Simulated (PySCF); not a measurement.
C$_{5}$H$_{14}$NPSi

```xyz
22

C    -0.3517   -1.1792   -2.2168
C    -0.2741   -0.0195   -1.5875
P     0.1285   -0.0208    0.1945
C     1.0088    1.5856    0.3971
C    -1.4826    0.1623    1.0576
C    -2.3097    1.3726    0.6531
N     0.7959   -1.3113    0.7683
Si    2.3792   -1.9124    0.4917
H    -0.5820   -1.2691   -3.2668
H    -0.1701   -2.0929   -1.6708
H    -0.4267    0.9246   -2.0938
H     0.4557    2.4196   -0.0281
H     1.1738    1.7498    1.4614
H     1.9757    1.5000   -0.0976
H    -2.0209   -0.7677    0.8528
H    -1.2504    0.1754    2.1260
H    -1.7969    2.2980    0.9054
H    -3.2649    1.3651    1.1753
H    -2.5074    1.3646   -0.4170
H     3.4151   -1.0571    1.0941
H     2.7347   -2.0437   -0.9322
H     2.3597   -3.2246    1.1324
```

Geometry: GFN2-xTB.

Theory: PBE0/pcSseg-1, SCF density, gas phase, non-relativistic (PySCF 2.14.0).

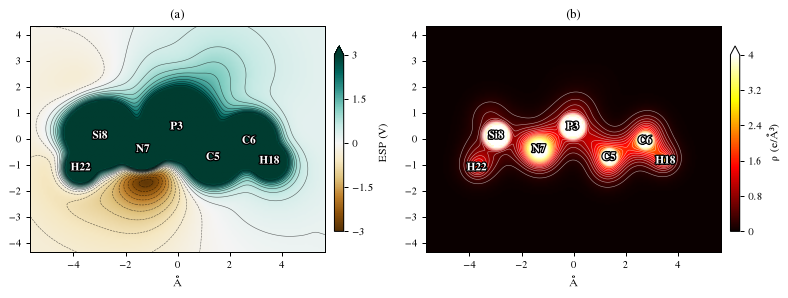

Figure 1. (a) molecular electrostatic potential; (b) electron density on the plane of atoms C5, C6 and H18.

Interpret the plot.

- The section cuts through P, C, N, Si and H sites.
- P–N (1.56 Å): ρ is about 1.6 e/Å³ halfway.
- Si–N (1.72 Å): the density is about 1.1 e/Å³ at the midpoint.
- C–P (1.84 Å): the density is about 1.2 e/Å³ at the midpoint.
- C–H (1.09 Å): ρ at the midpoint is about 2 e/Å³.
- C–C (1.52 Å): ρ is about 1.6 e/Å³ halfway.
- In this plane, outside the dense part of the molecule, the potential is most negative (−2.8 V) near N7.

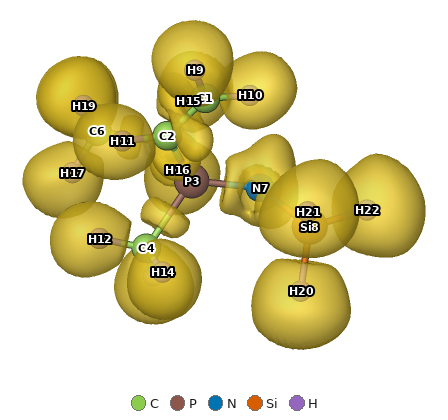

Figure 2. Isosurface of the ELF at 0.75 (yellow), seen at a tilt. Only the valence region is drawn (cores and ρ < 0.01 e/Å³ removed).

What do the ELF domains correspond to?

The ELF exceeds this value in two regions between bonded C–C atoms (shared pairs), three regions between bonded C–P atoms (shared pairs), 14 regions around hydrogen nuclei and one region on N in which the atom's valence shell and bonds are merged. Profiles from the grid: C–C (1.32 Å): the ELF peaks at about 0.90 between the atoms (a multiple bond). P–N (1.56 Å): the ELF peaks at about 0.85 between the atoms: a short, strongly polar bond.

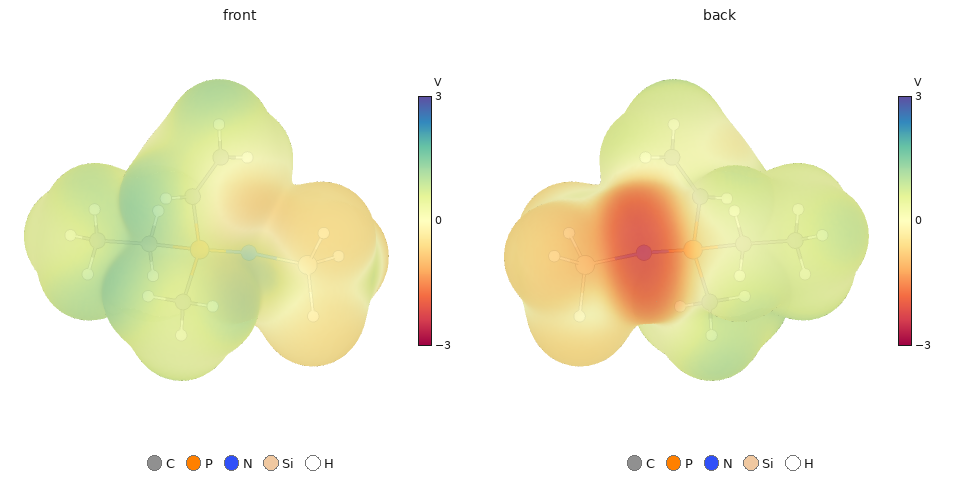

Figure 3. The molecular electrostatic potential painted on the density surface at 0.002 e/bohr³, seen from the front and from behind; the colour scale runs from red (negative) to blue (positive).

Where is the surface potential most negative and most positive?

The most negative region (about −2.0 V) lies over N7, the most positive (about +1.2 V) over H11 and H12. N7 is a likely acceptor of a hydrogen bond.

The PBE0/pcSseg-1 NMR shielding run behind this (22 atoms in its input) took 57 s (wall time) on one thread of Arm Neoverse V1, with a peak memory of 1 GiB. The host was shared with other jobs.
